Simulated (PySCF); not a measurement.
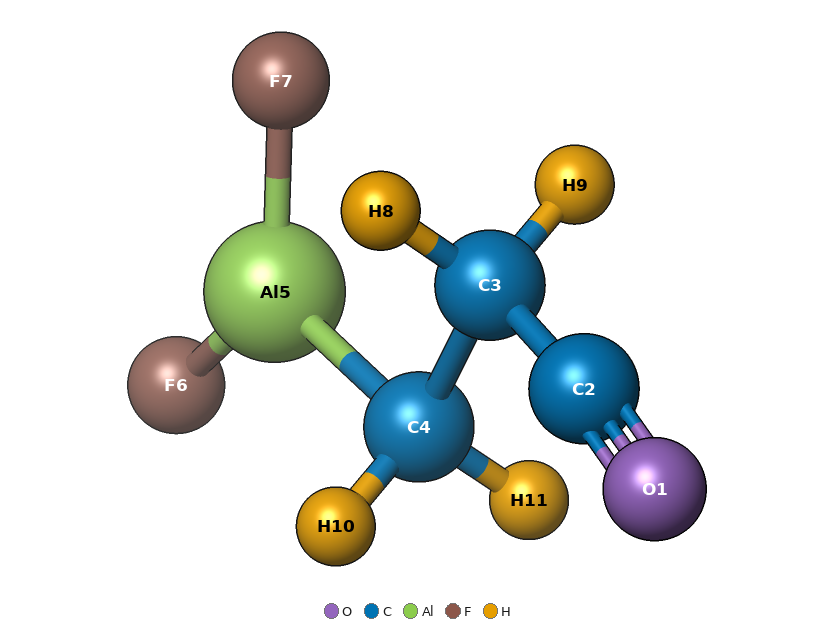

The species has charge +1 and is a spin singlet. The geometry was computed by an optimisation with GFN2-xTB. No frequency run is at hand to confirm it as a minimum. Properties computed with B3LYP/pcJ-1 indirect spin-spin coupling, non-relativistic, gas phase (PySCF 2.14.0). Isotopes: 27Al, 13C, 19F, 1H, 17O.

Give the spin–spin coupling constants of these pairs, with the number of bonds between them: Al5/F7, Al5/F6, C4/F6, C4/F7, F6/F7, C3/F6, C3/F7, F6/H10, F6/H11, F7/H11, F7/H10.

```
   pair  bonds apart  J (Hz)
Al5, F7            1  −359.0
Al5, F6            1  −375.4
 C4, F6            2    14.4
 C4, F7            2    21.7
 F6, F7            2  −118.2
 C3, F6            3     1.5
 C3, F7            3     2.4
F6, H10            3    −2.0
F6, H11            3    −2.1
F7, H11            3     1.3
F7, H10            3     1.2
```

Density functionals are unreliable for couplings to fluorine, so those rows may be far off.

The geometry is semi-empirical. Around Al such bond lengths and angles can be off by a tenth of an ångström or more and by several degrees, and values that hang on the shape move with them.

The B3LYP/pcJ-1 indirect spin-spin coupling run behind this (11 atoms in its input) needed 66 s (wall time) on one thread of Arm Neoverse N1, with a peak memory of 0.9 GiB. The host was shared with other jobs, which can slow a run.
